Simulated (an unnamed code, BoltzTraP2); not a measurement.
**BaCaSe2 (invented, alpha-NaFeO2 type): deformation potentials from strained cells**

What does a small strain do to the gap and valleys of BaCaSe2 (invented, alpha-NaFeO2 type)? The cell was relaxed beforehand at this level; its volume lies 4.6 % under that of the starting entry.

Program: the unnamed code. Level of theory: DFT PBEsol, scalar-relativistic, plane waves, PAW. Results are calculated unless marked as measured.

## 1. Starting point

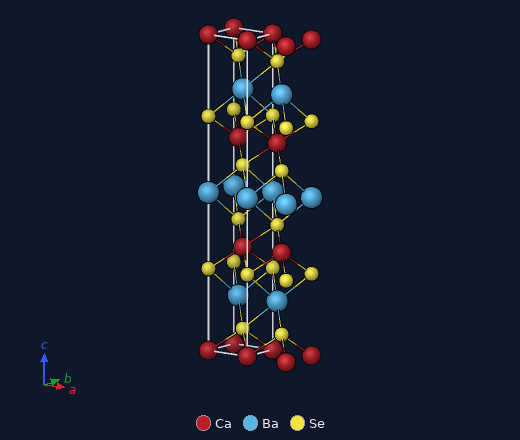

The starting structure, seen slightly off an axis (calcium red, barium blue, selenium yellow). 2×1×1 cells are drawn. This picture shows the conventional cell, with its axes. Bonds to atoms that aren't drawn are left out. Some periodic images of atoms are drawn too.

## 2. Tighter thresholds

The runs that follow take small differences, which need a base closer to rest than an ordinary relaxation gives.

Contents of input.yaml:

```yaml
crystal:
  lattice:
    - [2.1927994535, 1.2660131902, 7.1923026394]
    - [-2.1927994535, 1.2660131902, 7.1923026394]
    - [0.0, -2.5320268741, 7.1923025525]
  atoms:
    - { symbol: Ca, position: [1.0, 0.0, 0.0] }
    - { symbol: Ba, position: [0.5, 0.5, 0.5] }
    - { symbol: Se, position: [0.2587290376, 0.2587290376, 0.2587290376] }
    - { symbol: Se, position: [0.7412709624, 0.7412709624, 0.7412709624] }
kpoints:
  mp_grid: { grid: [9, 9, 9] }
hamiltonian:
  xc: pbesol
scf:
  occupations: { method: fixed }
output:
  forces: true
  stress: true
  eigenvalues: true
relax:
  adjacent_minimum: "off"
  f_tol: 0.001
  max_steps: 60
  cell: { stress_tol: 0.01 }
```

Run with:

```console
$ dft run input.yaml --threads 2 --pin off --max-ram 5120MiB --backend cpu --events-out ev --progress --plain --runs-dir out
```

Numbers of over 12 decimals in the logs are rounded to 6 here.

The program printed:

```text
[...]
cell:  # Å, volume = 119.7999 Å³
    - [2.192799, 1.266013, 7.192303]
    - [-2.192799, 1.266013, 7.192303]
    - [0.0, -2.532027, 7.192303]
  atoms:
    - { symbol: Ca, position: [1.0, 5.551115123125783e-17, -5.551115123125783e-17] }
    - { symbol: Ba, position: [0.5, 0.5, 0.5] }
    - { symbol: Se, position: [0.258729, 0.258729, 0.2587290376] }
    - { symbol: Se, position: [0.7412709624, 0.7412709624, 0.7412709624] }
[key lines of the parts left out:]
SCF converged after 6 iterations
Free energy (F): -18512.860894 eV
Fermi energy:    7.004137 eV
P = ⅓ Tr σ = 0.0011 GPa (0.011 kbar)
```

Wall time 19 s (2 threads of Intel Xeon Platinum 8259CL at 2.50GHz (Skylake/Cascade Lake), shared host); peak memory 0.64 GiB.

Little changed from the start: no atom moved by 0.005 Å and no cell edge by 0.1 %.

This step gave:

```yaml
free_energy: -18512.8609 eV
pressure: 0.001088 GPa
energy_per_atom: -4628.2152 eV
volume_per_atom: 29.95 Å³
vbm_k: 0, 0, 0
cbm_k: 0.1111, -0.4444, -0.4444
gap_on_the_ground_state_mesh: 1.737 eV
direct_gap_on_the_ground_state_mesh: 2.283 eV
```

## 3. Curvature at the band edges

The curvature is taken from levels at small steps around each extremum, in 13 directions and at two step lengths.

input.yaml, the sections that differ from step 2:

```yaml
scf:
  occupations: { method: gaussian, width: 0.01 }
  n_extra_bands: 10
output:
  eigenvalues: true
  eigenstates:
    kpoints:
      - [0.0, -0.5, -0.5]
      - [0.002791959, -0.502791959, -0.5]
      - [0.001611938, -0.498388062, -0.503223877]
      - [0.009157524, -0.490842476, -0.490842476]
      - [0.003114025, -0.500834401, -0.502279625]
      - [0.000834401, -0.503114025, -0.497720375]
      - [0.008449561, -0.495498866, -0.493524653]
      - [-0.004501134, -0.508449561, -0.506475347]
      [... 98 more points cut here ...]
checkpoint:
  read: start.run
  write: ck
  compress: false
  write_wavefunctions: false
  write_every: 100000
# crystal, kpoints, hamiltonian: as in step 2
# relax: removed
```

The program printed:

```text
Warning: checkpoint.read: basis.xc_grid differs: saved 2, current 1 (points along each axis for each point of the dense box; where the key is left out runs that use forces, runs that use the stress, dielectric runs by a finite field, finite-displacement phonons, runs of phonons.displacement_patterns under a GGA or a meta-GGA, phonons by method: dfpt, dielectric runs by the response, runs on support functions, runs on [...]
[...]
--- Band table (eV; the first three rows and the last of 85) ---
  k-point 0: bands = [... 22 lower, 5.7642, 6.9147, 6.9147, 7.0041, 9.9402, 10.4083, 10.5351, 10.5351, ... 6 higher]
  k-point 1: bands = [... 22 lower, 5.7817, 6.3944, 6.8061, 6.8430, 10.2873, 10.3595, 10.7682, 10.7987, ... 6 higher]
  k-point 2: bands = [... 22 lower, 5.7173, 5.8135, 6.5112, 6.5825, 10.0476, 10.8355, 11.2163, 11.4347, ... 6 higher]
  k-point 84: bands = [... 22 lower, 6.0766, 6.2409, 6.3672, 6.3854, 10.1403, 10.5898, 11.2244, 11.3061, ... 6 higher]
[key lines of the parts left out:]
SCF converged after 3 iterations
Free energy (F): -18512.860900 eV
Fermi energy:    7.872711 eV
```

Elapsed: 19 s, on 2 threads; peak memory 0.61 GiB.

Numbers from this step:

- gap: 1.701 eV
- least direct gap at the extrema: 2.260 eV

Principal masses from central differences at 0.008 and 0.03 1/Å; none where several bands meet, where no mass tensor could be fitted or where the gap at the point is too small for a parabola. Band extrema:

```csv
band,point,k1,k2,k3,valleys in the zone,degeneracy,E - E_VBM (eV),direct gap there (eV),m1 (m_e),m2 (m_e),m3 (m_e),DOS mass of one valley (m_e),conductivity mass (m_e),non-parabolicity (1/eV)
conduction,F,0,-0.5,-0.5,3,1,1.701,2.26,0.278,0.292,1.33,0.476,0.386,-
valence,Γ,0,0,0,1,1,0,2.936,0.225,0.634,0.634,0.449,0.395,-
```

The refined gap is 1.701 eV, 36 meV under the value on the ground-state mesh, which misses an extremum. Spin–orbit coupling is left out, and with these heavy atoms it can move the edges and change the masses.

## 4. Strained cell: uniform, +0.5 %

Uniform scaling of the cell gives the volume potentials and the stiffness against it.

The cell differs from the one that the last finished run ended in (a 7.625 → 7.663 Å, b 7.625 → 7.663 Å, c 7.625 → 7.663 Å).

Contents of input.yaml:

```yaml
crystal:
  lattice:
    - [2.2037634508, 1.2723432561, 7.2282641526]
    - [-2.2037634508, 1.2723432561, 7.2282641526]
    - [0.0, -2.5446870085, 7.2282640653]
  atoms:
    - { symbol: Ca, position: [1.0, 0.0, 0.0] }
    - { symbol: Ba, position: [0.5, 0.5, 0.5] }
    - { symbol: Se, position: [0.2587290376, 0.2587290376, 0.2587290376] }
    - { symbol: Se, position: [0.7412709624, 0.7412709624, 0.7412709624] }
kpoints:
  mp_grid: { grid: [6, 6, 6] }
hamiltonian:
  xc: pbesol
scf:
  occupations: { method: gaussian, width: 0.01 }
  n_extra_bands: 7
output:
  forces: true
  stress: true
  eigenvalues: true
  eigenstates:
    kpoints: [[0.0, 0.5, 0.5], [0.5, 0.0, 0.5], [0.5, 0.5, 0.0], [0.0, 0.0, 0.0]]
  write_potential: true
  volumetric_format: npy
relax:
  adjacent_minimum: "off"
  f_tol: 0.002
  max_steps: 30
```

The program printed:

```text
[...]
--- Relaxed structure (4 steps of the walk, 4 accepted, 0 SCFs on fresh bases) ---
  F+E_penalty+E_count = -18512.85661703 eV   max|allowed force component| = 5.092e-5 eV/Å
  atoms:
    - { symbol: Ca, position: [1.0, -5.551115123125783e-17, 0.0] }
    - { symbol: Ba, position: [0.500000, 0.500000, 0.5] }
    - { symbol: Se, position: [0.258622, 0.258622, 0.258622] }
    - { symbol: Se, position: [0.741378, 0.741378, 0.741378] }
[key lines of the parts left out:]
SCF converged after 2 iterations
Free energy (F): -18512.856617 eV
Fermi energy:    7.703797 eV
P = ⅓ Tr σ = -0.6518 GPa (-6.518 kbar)
```

Run time: 15 s. Hardware: 2 threads; peak memory 0.52 GiB; 29 s of CPU time.

Hardly anything moved in the relaxation; the energy changed by under 0.2 meV an atom.

From the run's Fermi level; bands 1 to 26 are filled. Levels at the listed points:

| k1 | k2 | k3 | band 24 (eV) | band 25 (eV) | band 26 (eV) | band 27 (eV) | band 28 (eV) | band 29 (eV) |
| --- | --- | --- | --- | --- | --- | --- | --- | --- |
| 0 | 0.5 | 0.5 | -2.044 | -1.552 | -1.422 | 0.8687 | 3.832 | 3.939 |
| 0.5 | 0 | 0.5 | -2.044 | -1.552 | -1.422 | 0.8687 | 3.832 | 3.939 |
| 0.5 | 0.5 | 0 | -2.044 | -1.552 | -1.422 | 0.8687 | 3.832 | 3.939 |
| 0 | 0 | 0 | -0.9541 | -0.9541 | -0.8687 | 2.009 | 2.54 | 2.669 |

The pressure is -0.65 GPa.

## 5. Strained cell: uniform, -0.5 %

The same strain reversed: the difference of the two runs gives the linear term.

The cell differs from the one that the last finished run ended in (a 7.663 → 7.587 Å, b 7.663 → 7.587 Å, c 7.663 → 7.587 Å).

input.yaml, as its differences from that of step 4:

```diff
@@ -2,5 +2,5 @@
   lattice:
-    - [2.2037634508, 1.2723432561, 7.2282641526]
-    - [-2.2037634508, 1.2723432561, 7.2282641526]
-    - [0.0, -2.5446870085, 7.2282640653]
+    - [2.1818354562, 1.2596831242, 7.1563411262]
+    - [-2.1818354562, 1.2596831242, 7.1563411262]
+    - [0.0, -2.5193667397, 7.1563410397]
   atoms:
```

The program printed:

```text
[...]
Crystal: 4 atoms, lattice volume = 118.012 Å³
Basis set: ecut = 420 eV, 2303 PW (Γ), FFT grids on a1−a2, a2, −a2+a3, exchange–correlation on 60×108×60 points (8 copies of the dense FFT grid, shifted against one another)
Bands: 33, of which v1, the nominal top of the filled ones, is band 26 counted from 1 (25 counted from 0)
Symmetry: 12 space group operations
[...]
--- Relaxed structure (4 steps of the walk, 4 accepted, 0 SCFs on fresh bases) ---
  F+E_penalty+E_count = -18512.85640479 eV   max|allowed force component| = 4.719e-5 eV/Å
  atoms:
    - { symbol: Ca, position: [1.0, 0.0, 0.0] }
    - { symbol: Ba, position: [0.5, 0.5, 0.5] }
    - { symbol: Se, position: [0.258841, 0.258841, 0.258841] }
    - { symbol: Se, position: [0.741159, 0.741159, 0.741159] }
[key lines of the parts left out:]
SCF converged after 2 iterations
Free energy (F): -18512.856405 eV
Fermi energy:    8.008902 eV
P = ⅓ Tr σ = 0.7067 GPa (7.067 kbar)
```

The job ended after 15 s (2 threads; peak memory 0.53 GiB; 28 s of CPU time).

No atom moved by 0.005 Å in the relaxation.

From the run's Fermi level; bands 1 to 26 are filled. Levels at the listed points:

| k1 | k2 | k3 | band 24 (eV) | band 25 (eV) | band 26 (eV) | band 27 (eV) | band 28 (eV) | band 29 (eV) |
| --- | --- | --- | --- | --- | --- | --- | --- | --- |
| 0 | 0.5 | 0.5 | -2.072 | -1.535 | -1.394 | 0.8312 | 3.932 | 4.061 |
| 0.5 | 0 | 0.5 | -2.072 | -1.535 | -1.394 | 0.8312 | 3.932 | 4.061 |
| 0.5 | 0.5 | 0 | -2.072 | -1.535 | -1.394 | 0.8312 | 3.932 | 4.061 |
| 0 | 0 | 0 | -0.9247 | -0.9247 | -0.8311 | 2.162 | 2.568 | 2.691 |

The pressure is 0.71 GPa.

## 6. Strained cell: along x, +0.5 %

A stretch along x gives the potentials and stresses for that axis.

The cell differs from the one that the last finished run ended in (a 7.587 → 7.628 Å, b 7.587 → 7.628 Å, c 7.587 → 7.625 Å).

input.yaml, as its differences from that of step 5:

```diff
@@ -2,5 +2,5 @@
   lattice:
-    - [2.1818354562, 1.2596831242, 7.1563411262]
-    - [-2.1818354562, 1.2596831242, 7.1563411262]
-    - [0.0, -2.5193667397, 7.1563410397]
+    - [2.2037634508, 1.2660131902, 7.1923026394]
+    - [-2.2037634508, 1.2660131902, 7.1923026394]
+    - [0.0, -2.5320268741, 7.1923025525]
   atoms:
```

The program printed:

```text
[...]
Crystal: 4 atoms, lattice volume = 120.399 Å³
Basis set: ecut = 420 eV, 2403 PW (Γ), FFT grids on a1−a2, a2, −a2+a3, exchange–correlation on 60×108×60 points (8 copies of the dense FFT grid, shifted against one another)
Bands: 33, of which v1, the nominal top of the filled ones, is band 26 counted from 1 (25 counted from 0)
Symmetry: 4 space group operations
[...]
--- Relaxed structure (3 steps of the walk, 3 accepted, 0 SCFs on fresh bases) ---
  F+E_penalty+E_count = -18512.85963709 eV   max|allowed force component| = 2.544e-4 eV/Å
  atoms:
    - { symbol: Ca, position: [1.0, 0.0, 0.0] }
    - { symbol: Ba, position: [0.5, 0.5, 0.5] }
    - { symbol: Se, position: [0.258479, 0.258479, 0.259154] }
    - { symbol: Se, position: [0.741521, 0.741521, 0.740846] }
[key lines of the parts left out:]
SCF converged after 3 iterations
Free energy (F): -18512.859637 eV
Fermi energy:    7.807550 eV
P = ⅓ Tr σ = -0.2162 GPa (-2.162 kbar)
```

Run time: 21 s. Hardware: 2 threads; peak memory 0.6 GiB; 40 s of CPU time.

No atom moved by 0.005 Å in the relaxation.

From the run's Fermi level; bands 1 to 26 are filled. Levels at the listed points:

| k1 | k2 | k3 | band 24 (eV) | band 25 (eV) | band 26 (eV) | band 27 (eV) | band 28 (eV) | band 29 (eV) |
| --- | --- | --- | --- | --- | --- | --- | --- | --- |
| 0 | 0.5 | 0.5 | -2.052 | -1.548 | -1.413 | 0.8546 | 3.863 | 3.974 |
| 0.5 | 0 | 0.5 | -2.052 | -1.548 | -1.413 | 0.8546 | 3.863 | 3.974 |
| 0.5 | 0.5 | 0 | -2.073 | -1.569 | -1.411 | 0.8539 | 3.858 | 3.974 |
| 0 | 0 | 0 | -0.9589 | -0.9443 | -0.8539 | 2.06 | 2.554 | 2.647 |

## 7. Strained cell: along x, -0.5 %

The opposite sign, so that central differences cancel the even orders.

The cell differs from the one that the last finished run ended in (γ 33.6 → 33.3°; other edges change by under 0.2 %).

input.yaml, as its differences from that of step 6:

```diff
@@ -2,4 +2,4 @@
   lattice:
-    - [2.2037634508, 1.2660131902, 7.1923026394]
-    - [-2.2037634508, 1.2660131902, 7.1923026394]
+    - [2.1818354562, 1.2660131902, 7.1923026394]
+    - [-2.1818354562, 1.2660131902, 7.1923026394]
     - [0.0, -2.5320268741, 7.1923025525]
```

The program printed:

```text
[...]
Crystal: 4 atoms, lattice volume = 119.201 Å³
Basis set: ecut = 420 eV, 2363 PW (Γ), FFT grids on a1−a2, a2, −a2+a3, exchange–correlation on 60×108×60 points (8 copies of the dense FFT grid, shifted against one another)
Bands: 33, of which v1, the nominal top of the filled ones, is band 26 counted from 1 (25 counted from 0)
Symmetry: 4 space group operations
[...]
--- Relaxed structure (3 steps of the walk, 3 accepted, 0 SCFs on fresh bases) ---
  F+E_penalty+E_count = -18512.85957294 eV   max|allowed force component| = 1.171e-4 eV/Å
  atoms:
    - { symbol: Ca, position: [1.0, 5.551115123125783e-17, 0.0] }
    - { symbol: Ba, position: [0.500000, 0.500000, 0.5] }
    - { symbol: Se, position: [0.258975, 0.258975, 0.258325] }
    - { symbol: Se, position: [0.741025, 0.741025, 0.741675] }
[key lines of the parts left out:]
SCF converged after 4 iterations
Free energy (F): -18512.859573 eV
Fermi energy:    7.902455 eV
P = ⅓ Tr σ = 0.2305 GPa (2.305 kbar)
```

Wall time 21 s (2 threads); peak memory 0.6 GiB.

No atom moved by 0.005 Å in the relaxation.

From the run's Fermi level; bands 1 to 26 are filled. Levels at the listed points:

```csv
k1,k2,k3,band 24 (eV),band 25 (eV),band 26 (eV),band 27 (eV),band 28 (eV),band 29 (eV)
0,0.5,0.5,-2.062,-1.54,-1.404,0.8463,3.9,4.025
0.5,0,0.5,-2.062,-1.54,-1.404,0.8463,3.9,4.025
0.5,0.5,0,-2.042,-1.518,-1.407,0.8469,3.905,4.026
0,0,0,-0.9351,-0.9197,-0.8462,2.109,2.554,2.673
```

## 8. Strained cell: along z, +0.5 %

A stretch along z gives the potentials and stresses for that axis.

The cell differs from the one that the last finished run ended in (a 7.622 → 7.659 Å, b 7.622 → 7.659 Å, c 7.625 → 7.659 Å).

input.yaml, as its differences from that of step 7:

```diff
@@ -2,5 +2,5 @@
   lattice:
-    - [2.1818354562, 1.2660131902, 7.1923026394]
-    - [-2.1818354562, 1.2660131902, 7.1923026394]
-    - [0.0, -2.5320268741, 7.1923025525]
+    - [2.1927994535, 1.2660131902, 7.2282641526]
+    - [-2.1927994535, 1.2660131902, 7.2282641526]
+    - [0.0, -2.5320268741, 7.2282640653]
   atoms:
```

The program printed:

```text
[...]
Crystal: 4 atoms, lattice volume = 120.399 Å³
Basis set: ecut = 420 eV, 2401 PW (Γ), FFT grids on a1−a2, a2, −a2+a3, exchange–correlation on 60×108×60 points (8 copies of the dense FFT grid, shifted against one another)
Bands: 33, of which v1, the nominal top of the filled ones, is band 26 counted from 1 (25 counted from 0)
Symmetry: 12 space group operations
[...]
--- Relaxed structure (3 steps of the walk, 3 accepted, 0 SCFs on fresh bases) ---
  F+E_penalty+E_count = -18512.85961662 eV   max|allowed force component| = 5.231e-5 eV/Å
  atoms:
    - { symbol: Ca, position: [1.0, 5.551115123125783e-17, 0.0] }
    - { symbol: Ba, position: [0.5, 0.5, 0.500000] }
    - { symbol: Se, position: [0.258678, 0.258678, 0.258678] }
    - { symbol: Se, position: [0.741322, 0.741322, 0.741322] }
[key lines of the parts left out:]
SCF converged after 4 iterations
Free energy (F): -18512.859617 eV
Fermi energy:    7.797394 eV
P = ⅓ Tr σ = -0.2257 GPa (-2.257 kbar)
```

The job ended after 11 s (2 threads; peak memory 0.53 GiB; 22 s of CPU time).

From the run's Fermi level; bands 1 to 26 are filled. Levels at the listed points:

```csv
k1,k2,k3,band 24 (eV),band 25 (eV),band 26 (eV),band 27 (eV),band 28 (eV),band 29 (eV)
0,0.5,0.5,-2.04,-1.53,-1.415,0.8612,3.872,3.99
0.5,0,0.5,-2.04,-1.53,-1.415,0.8612,3.872,3.99
0.5,0.5,0,-2.04,-1.53,-1.415,0.8612,3.872,3.99
0,0,0,-0.93,-0.93,-0.8612,2.057,2.54,2.695
```

(Part 1 of 2 ends here.)

[Launcher and loader lines and one remark on files are left out of these logs.]

[Logs are printed without paths, hosts, clocks, repeated set-up lines and the standing remarks that a program may print on its own settings, such as how far it seeks lower states.]

[Hosts, paths, dates, database ids (printed as entryN), source tags and the programs' standing remarks are cut or masked in the printed files.]
